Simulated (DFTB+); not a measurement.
C₂H₃S: geometry relaxation (part 2 of 2)

The same run, continued: C₂H₃S, multiplicity 2; DFTB2, R-SCC (DFTB+ 25.1). The geometry comes from this level: GFN2-xTB.

Geometry of the input (Å):
```
C  -0.3464  0.3098  -0.2335
C  0.2069  -0.8902  0.3834
S  1.5796  -1.2983  1.0378
H  -1.3869  0.1607  -0.5230
H  0.2337  0.5648  -1.1232
H  -0.2869  1.1531  0.4585
```

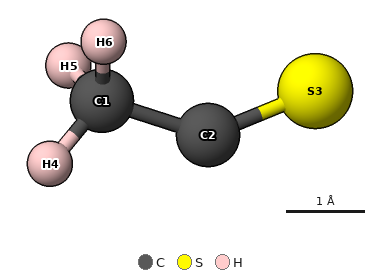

Figure 1. The geometry at step 7 of the log (ball-and-stick view, seen at a tilt; atoms are numbered from 1 in the order of the input).

What the program printed, continued
```
Total Energy:                       -6.9174505892 H         -188.2334 eV
Extrapolated to 0K:                 -6.9174508447 H         -188.2334 eV
Total Mermin free energy:           -6.9174511002 H         -188.2334 eV
Force related energy:               -6.9174511002 H         -188.2334 eV

total energy  -6.9174511E+00 H       energy change -3.8428883E-05 H
gradient norm  4.5917444E-03 H/a0    max. gradient  2.2517645E-03 H/a0
step length    2.1069775E-02 a0      max. step      1.0517976E-02 a0

--------------------------------------------------------------------------------

***  Geometry step: 9

 iSCC Total electronic   Diff electronic      SCC error
    1   -0.70506428E+01    0.00000000E+00    0.23416085E-02
    2   -0.70506430E+01   -0.18850562E-02    0.18148009E-02
    3   -0.70506430E+01   -0.17943518E-06    0.74991898E-03
    4   -0.70506430E+01    0.10292256E-08    0.18467096E-04
    5   -0.70506430E+01   -0.20730782E-07    0.43886630E-05

Total Energy:                       -6.9174856389 H         -188.2344 eV
Extrapolated to 0K:                 -6.9174859693 H         -188.2344 eV
Total Mermin free energy:           -6.9174862996 H         -188.2344 eV
Force related energy:               -6.9174862996 H         -188.2344 eV

total energy  -6.9174863E+00 H       energy change -3.5199426E-05 H
gradient norm  4.3447318E-03 H/a0    max. gradient  2.3374863E-03 H/a0
step length    2.1904984E-02 a0      max. step      1.0487267E-02 a0

--------------------------------------------------------------------------------

***  Geometry step: 10

 iSCC Total electronic   Diff electronic      SCC error
    1   -0.70517268E+01    0.00000000E+00    0.21037244E-02
    2   -0.70517270E+01   -0.10838384E-02    0.16330468E-02
    3   -0.70517270E+01   -0.13633388E-06    0.65436787E-03
    4   -0.70517270E+01   -0.16403066E-08    0.36998648E-04
    5   -0.70517270E+01   -0.16696096E-07    0.55150361E-05

Total Energy:                       -6.9175221681 H         -188.2354 eV
Extrapolated to 0K:                 -6.9175225930 H         -188.2354 eV
Total Mermin free energy:           -6.9175230180 H         -188.2354 eV
Force related energy:               -6.9175230180 H         -188.2354 eV

total energy  -6.9175230E+00 H       energy change -3.6718333E-05 H
gradient norm  4.6172738E-03 H/a0    max. gradient  2.0874460E-03 H/a0
step length    2.5935906E-02 a0      max. step      1.2768421E-02 a0

--------------------------------------------------------------------------------

***  Geometry step: 11

 iSCC Total electronic   Diff electronic      SCC error
    1   -0.70517947E+01    0.00000000E+00    0.19152305E-02
    2   -0.70517948E+01   -0.67741627E-04    0.14997438E-02
    3   -0.70517948E+01   -0.63668224E-07    0.44738083E-03
    4   -0.70517948E+01    0.30996237E-08    0.44709577E-04
    5   -0.70517948E+01   -0.15773911E-07    0.49022707E-05

Total Energy:                       -6.9175628902 H         -188.2365 eV
Extrapolated to 0K:                 -6.9175634455 H         -188.2365 eV
Total Mermin free energy:           -6.9175640009 H         -188.2365 eV
Force related energy:               -6.9175640009 H         -188.2365 eV

total energy  -6.9175640E+00 H       energy change -4.0982957E-05 H
gradient norm  4.5782951E-03 H/a0    max. gradient  2.6542481E-03 H/a0
step length    3.3934552E-02 a0      max. step      1.7227671E-02 a0

--------------------------------------------------------------------------------

***  Geometry step: 12

 iSCC Total electronic   Diff electronic      SCC error
    1   -0.70508200E+01    0.00000000E+00    0.10230704E-02
    2   -0.70508200E+01    0.97483588E-03    0.78686739E-03
    3   -0.70508200E+01   -0.40700101E-08    0.96811745E-04
    4   -0.70508200E+01   -0.63915540E-09    0.26570874E-04
    5   -0.70508200E+01   -0.11196777E-08    0.47830192E-06

Total Energy:                       -6.9175896428 H         -188.2372 eV
Extrapolated to 0K:                 -6.9175902892 H         -188.2372 eV
Total Mermin free energy:           -6.9175909355 H         -188.2372 eV
Force related energy:               -6.9175909355 H         -188.2372 eV

total energy  -6.9175909E+00 H       energy change -2.6934617E-05 H
gradient norm  3.1148850E-03 H/a0    max. gradient  1.8396463E-03 H/a0
step length    2.6401743E-02 a0      max. step      1.3482678E-02 a0

--------------------------------------------------------------------------------

***  Geometry step: 13

 iSCC Total electronic   Diff electronic      SCC error
    1   -0.70499232E+01    0.00000000E+00    0.58392253E-03
    2   -0.70499233E+01    0.89676324E-03    0.45118964E-03
    3   -0.70499233E+01   -0.36549161E-07    0.31680544E-03
    4   -0.70499233E+01   -0.49594320E-08    0.15645026E-04
    5   -0.70499233E+01   -0.84742879E-09    0.15920901E-05

Total Energy:                       -6.9175993315 H         -188.2375 eV
Extrapolated to 0K:                 -6.9175999766 H         -188.2375 eV
Total Mermin free energy:           -6.9176006217 H         -188.2375 eV
Force related energy:               -6.9176006217 H         -188.2375 eV

total energy  -6.9176006E+00 H       energy change -9.6861638E-06 H
gradient norm  1.5786672E-03 H/a0    max. gradient  7.5568899E-04 H/a0
step length    8.4401148E-03 a0      max. step      4.9743380E-03 a0

Geometry converged

--------------------------------------------------------------------------------
--------------------------------------------------------------------------------
SCC                                    +       0.16 ( 85.3%)       4.71 ( 91.0%)
Post-SCC processing                    +       0.02 ( 11.4%)       0.46 (  8.9%)
--------------------------------------------------------------------------------
Missing                                +       0.01 (  3.3%)       0.01 (  0.1%)
Total                                  =       0.19 (100.0%)       5.18 (100.0%)
--------------------------------------------------------------------------------
```

Trajectory as extended XYZ (Å, eV, eV/Å), 14 frames, from step=0 to step=13
```
6
Properties=species:S:1:pos:R:3 step=0 energy=-188.20469
C    -0.3464    0.3098   -0.2335
C     0.2069   -0.8902    0.3834
S     1.5796   -1.2983    1.0378
H    -1.3869    0.1607   -0.5230
H     0.2337    0.5648   -1.1232
H    -0.2869    1.1531    0.4585
6
Properties=species:S:1:pos:R:3 step=1 energy=-188.21810
C    -0.3470    0.3093   -0.2337
C     0.2180   -0.8943    0.3890
S     1.5728   -1.2979    1.0351
H    -1.3908    0.1617   -0.5246
H     0.2346    0.5657   -1.1261
H    -0.2875    1.1555    0.4602
6
Properties=species:S:1:pos:R:3 step=2 energy=-188.22123
C    -0.3466    0.3070   -0.2329
C     0.2205   -0.8928    0.3896
S     1.5735   -1.3003    1.0362
H    -1.3941    0.1626   -0.5260
H     0.2350    0.5664   -1.1284
H    -0.2883    1.1573    0.4615
6
Properties=species:S:1:pos:R:3 step=3 energy=-188.22532
C    -0.3470    0.3043   -0.2324
C     0.2272   -0.8892    0.3910
S     1.5768   -1.3081    1.0401
H    -1.4013    0.1648   -0.5291
H     0.2350    0.5676   -1.1333
H    -0.2906    1.1606    0.4636
6
Properties=species:S:1:pos:R:3 step=4 energy=-188.22721
C    -0.3480    0.3046   -0.2330
C     0.2323   -0.8865    0.3921
S     1.5792   -1.3143    1.0432
H    -1.4047    0.1663   -0.5307
H     0.2338    0.5681   -1.1357
H    -0.2927    1.1618    0.4641
6
Properties=species:S:1:pos:R:3 step=5 energy=-188.22948
C    -0.3494    0.3065   -0.2345
C     0.2406   -0.8815    0.3937
S     1.5822   -1.3245    1.0478
H    -1.4076    0.1683   -0.5323
H     0.2307    0.5687   -1.1381
H    -0.2964    1.1624    0.4633
6
Properties=species:S:1:pos:R:3 step=6 energy=-188.23096
C    -0.3500    0.3084   -0.2355
C     0.2466   -0.8769    0.3947
S     1.5831   -1.3319    1.0507
H    -1.4073    0.1690   -0.5325
H     0.2272    0.5691   -1.1389
H    -0.2995    1.1622    0.4616
6
Properties=species:S:1:pos:R:3 step=7 energy=-188.23239
C    -0.3496    0.3100   -0.2360
C     0.2526   -0.8712    0.3952
S     1.5822   -1.3394    1.0529
H    -1.4047    0.1687   -0.5316
H     0.2228    0.5699   -1.1394
H    -0.3032    1.1620    0.4589
6
Properties=species:S:1:pos:R:3 step=8 energy=-188.23343
C    -0.3483    0.3105   -0.2358
C     0.2567   -0.8665    0.3953
S     1.5801   -1.3450    1.0540
H    -1.4015    0.1670   -0.5300
H     0.2193    0.5712   -1.1400
H    -0.3063    1.1627    0.4565
6
Properties=species:S:1:pos:R:3 step=9 energy=-188.23439
C    -0.3462    0.3106   -0.2352
C     0.2602   -0.8623    0.3954
S     1.5774   -1.3505    1.0549
H    -1.3981    0.1639   -0.5279
H     0.2161    0.5733   -1.1416
H    -0.3094    1.1649    0.4544
6
Properties=species:S:1:pos:R:3 step=10 energy=-188.23539
C    -0.3437    0.3113   -0.2345
C     0.2636   -0.8584    0.3956
S     1.5746   -1.3573    1.0561
H    -1.3950    0.1590   -0.5252
H     0.2132    0.5765   -1.1445
H    -0.3128    1.1689    0.4526
6
Properties=species:S:1:pos:R:3 step=11 energy=-188.23651
C    -0.3407    0.3132   -0.2341
C     0.2676   -0.8545    0.3960
S     1.5717   -1.3664    1.0580
H    -1.3920    0.1515   -0.5218
H     0.2102    0.5811   -1.1488
H    -0.3168    1.1752    0.4506
6
Properties=species:S:1:pos:R:3 step=12 energy=-188.23724
C    -0.3391    0.3158   -0.2343
C     0.2701   -0.8526    0.3965
S     1.5703   -1.3735    1.0598
H    -1.3906    0.1448   -0.5191
H     0.2087    0.5850   -1.1522
H    -0.3193    1.1805    0.4493
6
Properties=species:S:1:pos:R:3 step=13 energy=-188.23750
C    -0.3393    0.3174   -0.2349
C     0.2702   -0.8529    0.3966
S     1.5703   -1.3754    1.0604
H    -1.3909    0.1422   -0.5182
H     0.2090    0.5863   -1.1528
H    -0.3193    1.1823    0.4489
```

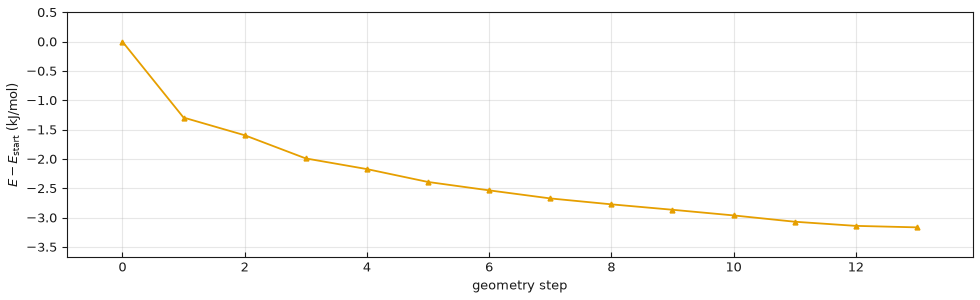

Figure 2. Progress of the relaxation, step by step (steps are counted from 0).

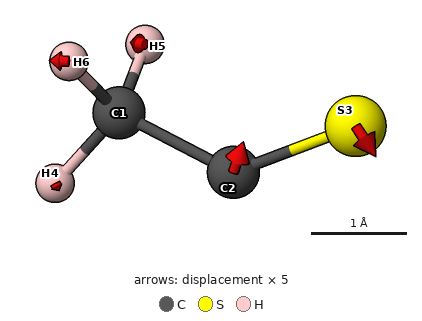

Figure 3. The starting structure with the displacements as red arrows, magnified 5 times (ball-and-stick view, seen at a tilt). The two geometries are laid on each other by the best rigid fit. The energy falls by 3.17 kJ/mol in 13 geometry steps. The largest move after the best rigid fit is that of S3, 0.081 Å. By element the largest moves are S 0.081 Å, C 0.075 Å, H 0.045 Å. Distances before and after: C2–S3 1.575 → 1.550 Å, C1–H4 1.090 → 1.103 Å, C1–C2 1.458 → 1.463 Å. Among the angles that change: C1–C2–S3 136.0° → 143.5°. (Atoms are counted from 1 in the order of the input.)

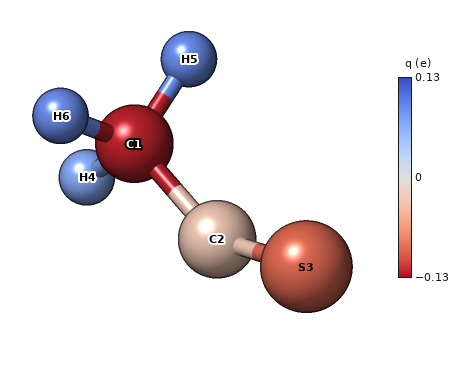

Figure 4. Mulliken charges, as the colour of each atom (ball-and-stick view, seen at a tilt; atoms are numbered from 1 in the order of the input). By element: C −0.12 to −0.03, S −0.09 and H +0.06 to +0.09 e.

Summary

```csv
quantity,value
outcome,converged
total energy,−6.917601 hartree
basis functions,20
largest force,0.047 eV/Å
dipole moment,1.84 D
hardware,"1 thread of Intel Xeon @ 2.50GHz (Skylake/Cascade Lake), 189 GiB of memory available, shared host"
wall time,5.4 s
peak memory,0.07 GiB
```

Settings noted for this run: optimiser. Also noted for this run: no spin polarisation.
